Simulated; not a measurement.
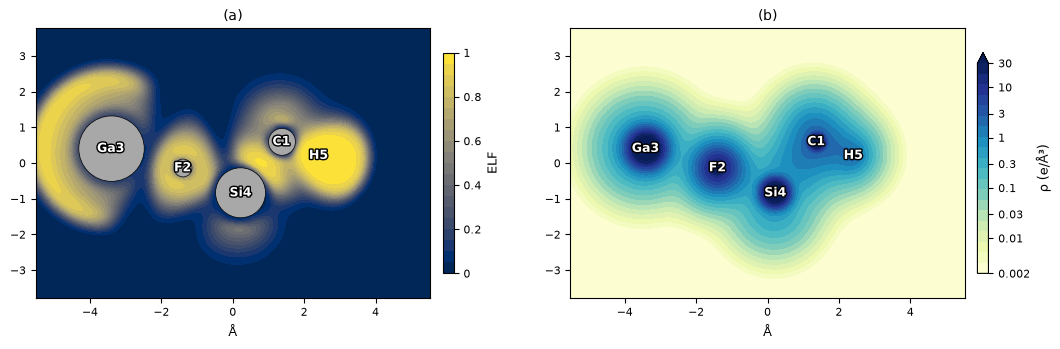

CH5FGaSi (charge +1). (a) ELF; (b) electron density on the plane of atoms Ga3, F2 and Si4. Grey discs cover the atomic cores in the ELF map.

Geometry: r2SCAN-D4/def2-SVP.

Computed with an electronic-structure code, isolated molecule in a Gaussian basis; Kohn-Sham density functional theory, functional PBE0.

```tsv
atom	x (Å)	y (Å)	z (Å)
C	-0.5016	1.2471	-1.3885
F	1.3878	-0.6060	-0.2861
Ga	2.9223	-1.9795	-0.5470
Si	0.1137	0.5061	0.1787
H	-1.3108	1.9592	-1.1505
H	0.2852	1.8083	-1.9158
H	-0.9214	0.4878	-2.0664
H	-0.8247	-0.3978	0.8818
H	0.8388	1.4214	1.0888
```

**What does the map show?**

Atoms in the plane: C, F, Ga, Si and H.
Si–F (1.75 Å): ρ is about 0.76 e/Å³ halfway; the ELF peaks at about 0.85 in the valence shell of F, 0.5 Å from its nucleus, and is about 0.55 at the midpoint.
C–Si (1.84 Å): ρ at the midpoint is about 1 e/Å³; the ELF peaks at about 0.95 between the atoms: localised, covalent bonding.
Ga–F (2.08 Å): ρ at the midpoint is about 0.39 e/Å³; the ELF is about 0.10 at the midpoint.
C–H (1.10 Å): the density is about 1.9 e/Å³ at the midpoint; the ELF climbs to about 1 towards the hydrogen, as it does in any bond to H (an ordinary covalent bond to hydrogen).
The ELF also peaks beside F2, away from the bonds: lone-pair regions.

Cost: the run behind this (9 atoms in its input) took 4.2 s of wall time on 2 threads of Intel Xeon 6975P-C (Granite Rapids). Launch command: `dft run input.yaml --threads 2 --pin off --max-ram 4350MiB --events-out events.jsonl --progress --plain --runs-dir runs`. The host was shared, and the program was a development build.
